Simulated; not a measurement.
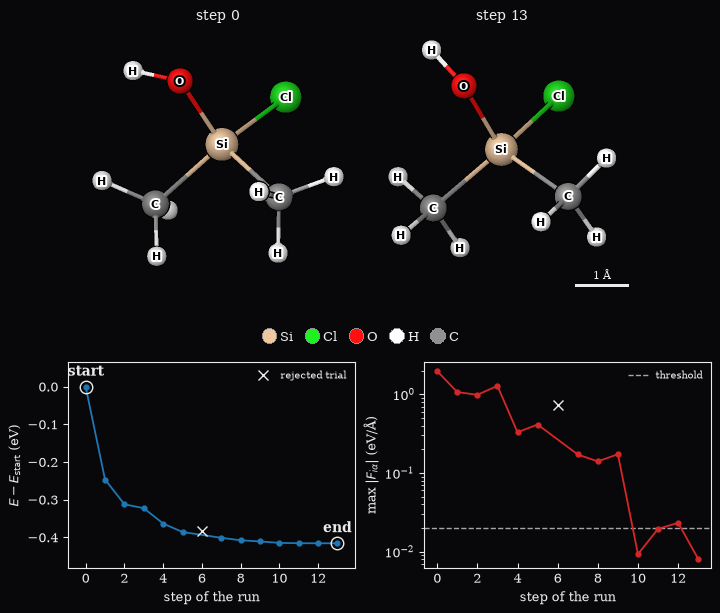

First and last geometry of a relaxation of C2H7ClOSi, with the history of the run. The picture is a ball-and-stick view, seen from a free direction.

The run prepares the start of a later molecular dynamics calculation, from a guessed geometry.

Computed with an electronic-structure code, RKS PBE/6-31G.

Input
```yaml
crystal:
  periodic: [false, false, false]
  atoms:
    - { symbol: Si, position_ang: [0.0, 0.0, 0.0] }
    - { symbol: Cl, position_ang: [0.0, 0.0, 2.13] }
    - { symbol: O, position_ang: [1.5842, 0.0, -0.5594] }
    - { symbol: H, position_ang: [1.9006, -0.9521, -0.6761] }
    - { symbol: C, position_ang: [-0.8808, 1.5259, -0.6227] }
    - { symbol: H, position_ang: [-1.9334, 1.2723, -0.8671] }
    - { symbol: H, position_ang: [-0.8624, 2.3106, 0.1622] }
    - { symbol: H, position_ang: [-0.3704, 1.9025, -1.5336] }
    - { symbol: C, position_ang: [-0.8808, -1.5259, -0.6227] }
    - { symbol: H, position_ang: [-1.3804, -2.0377, 0.2261] }
    - { symbol: H, position_ang: [-1.6409, -1.2332, -1.3768] }
    - { symbol: H, position_ang: [-0.1449, -2.2146, -1.0879] }
basis:
  gaussian: { orbitals: "6-31G" }
hamiltonian:
  xc: pbe
relax:
  f_tol: 0.02
  max_steps: 40
```

Run as
```bash
dft run input.yaml --threads 1 --pin off --max-ram 2048MiB --backend cpu --events-out ev --progress --plain --runs-dir out
```

### Did the run converge, and what did it change?

It converged. The largest move after the best rigid fit is that of H11, 0.88 Å. Largest moves by element: H 0.88 Å, Cl 0.24 Å, O 0.21 Å, C 0.14 Å, Si 0.13 Å. Near-neighbour distances that change, for instance: Si1–Cl2 2.130 → 2.222 Å, Si1–O3 1.680 → 1.736 Å, Si1–C9 1.869 → 1.902 Å, O3–H4 1.010 → 0.982 Å. Among the angles between lasting bonds that change: Si1–O3–H4 109.5° → 121.4°, C5–Si1–C9 109.5° → 116.0°, O3–Si1–C5 109.5° → 105.1°. Among other motions, groups turn about Si1–C9 by about 50°, Si1–C5 by about 35°, Si1–O3 by about 35°. After 12 accepted moves (13 points after the start) the energy has fallen by 0.415 eV. Largest force component: 2 eV/Å at the start, 0.0081 eV/Å at the end. The line search rejected the trial step at point 6 of the run, counted from 0.

Limits of the set-up: the basis has no polarisation functions, which atoms past neon need.

Timing: the PBE/6-31G relaxation behind this (12 atoms in its input) took 34 s (wall time) on one thread of Intel Xeon 6975P-C (Granite Rapids), with a peak memory of 0.19 GiB. The host was shared, and the program was a development build.
